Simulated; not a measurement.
# AlH$_{8}$N$_{2}$P: what the fields show

The calculation's input:

```
crystal:
  periodic: [false, false, false]
  atoms:
    - { symbol: Al, position_ang: [-0.784342, 0.704899, 0.029184] }
    - { symbol: H, position_ang: [-0.061598, 0.712855, -1.335998] }
    - { symbol: "N", position_ang: [-0.384326, 1.945534, 1.252876] }
    - { symbol: "N", position_ang: [-2.005494, -0.559403, 0.36444] }
    - { symbol: H, position_ang: [1.573367, -0.318712, -1.34412] }
    - { symbol: P, position_ang: [2.081738, -1.364062, -0.552128] }
    - { symbol: H, position_ang: [0.319398, 2.670117, 1.096346] }
    - { symbol: H, position_ang: [-0.744892, 2.017071, 2.20639] }
    - { symbol: H, position_ang: [-2.278537, -1.264845, -0.32366] }
    - { symbol: H, position_ang: [-2.51246, -0.718809, 1.238253] }
    - { symbol: H, position_ang: [3.337602, -1.457383, -1.254469] }
    - { symbol: H, position_ang: [1.459444, -2.367461, -1.377214] }
basis:
  gaussian: { orbitals: def2-SVP }
hamiltonian:
  xc: pbe
  dispersion: d4
relax:
  f_tol: 0.03
  max_steps: 50
output:
  orbitals: {}
```

Command:

```sh
dft run input.yaml --threads 2 --pin off --max-ram 3072MiB --backend cpu --events-out ev --progress --plain --runs-dir out
```

The fields are those of the relaxed geometry.

Theory: RKS PBE-D4/def2-SVP.

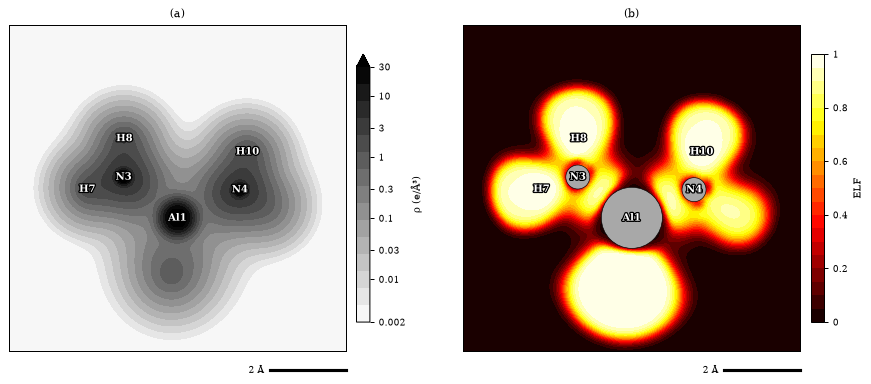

Figure 1. (a) total electron density; (b) ELF on the plane of atoms Al1, N3 and H8. Grey discs cover the atomic cores in the ELF map.

What does the map show?

Answer. The section cuts through Al, N and H sites. Al–N (1.80 Å): ρ is about 0.79 e/Å³ halfway; the ELF peaks at about 0.90 in the valence shell of N, 0.7 Å from its nucleus, and is about 0.60 at the midpoint. N–H (1.02 Å): the density is about 2.7 e/Å³ at the midpoint; the ELF climbs to about 1 towards the hydrogen, as it does in any bond to H: a covalent bond by its length.

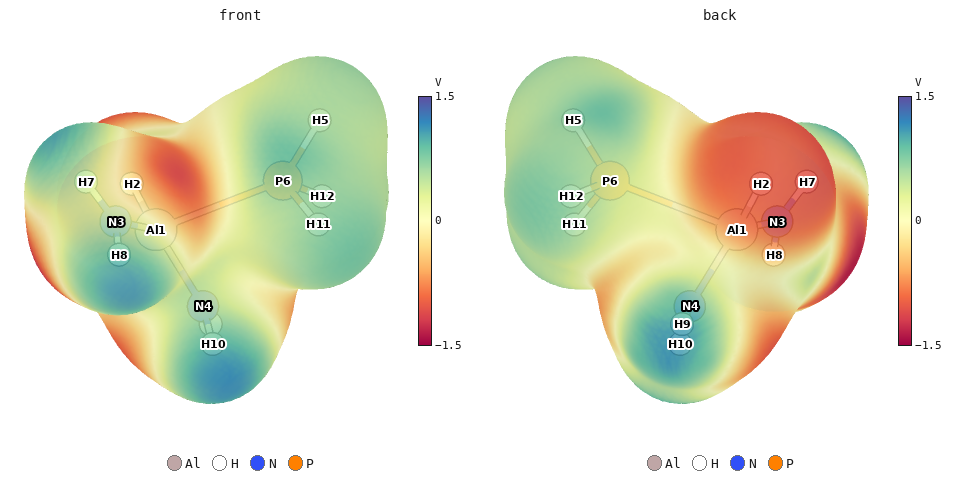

Figure 2. The molecular electrostatic potential painted on the density surface at 0.002 e/bohr³, seen from the front and from behind; red is negative and blue positive.

Which sites attract a positive test charge, and which a negative one?

Answer. A positive charge is drawn to the negative regions and a negative charge to the positive ones. The most negative region (about −1.3 V) lies over N3, the most positive (about +1.1 V) over H8, H9 and H10. N3 is a likely acceptor of a hydrogen bond.

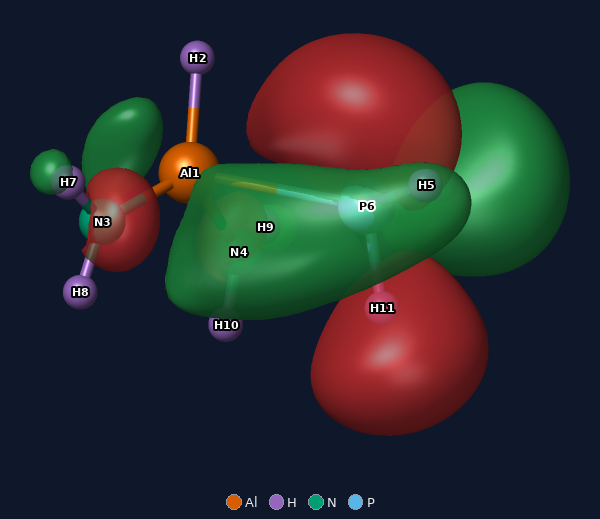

Figure 3. One frontier orbital at ±0.06 Å⁻³ᐟ² (green and red are the two phases), seen from one side.

Which orbital is it: HOMO or LUMO?

Answer. The LUMO, at −0.22 eV. By Hirshfeld shares it lies mainly on P6 (about 50 %), H12 (about 15 %), H11 (about 15 %) and Al1 (about 10 %).

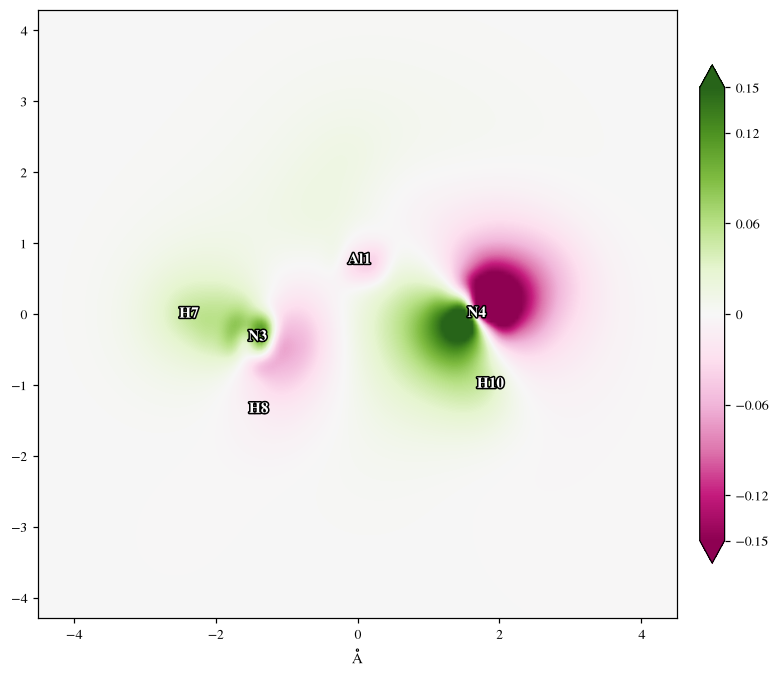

Figure 4. The HOMO on the plane of atoms N3, Al1 and N4 (values in Å⁻³ᐟ²; the overall sign is arbitrary).

Where does this orbital lie, and at what energy?

Answer. By Hirshfeld shares it lies mainly on N3 (about 50 %) and N4 (about 30 %); largely a combination of lone pairs on N3 and N4. Its energy is −4.81 eV.

The PBE-D4/def2-SVP relaxation behind this (12 atoms in its input) took 33 s (wall time) on 2 threads of Intel Xeon Platinum 8488C (Sapphire Rapids), with a peak memory of 0.17 GiB. The host was shared with other jobs. The program was a development build.
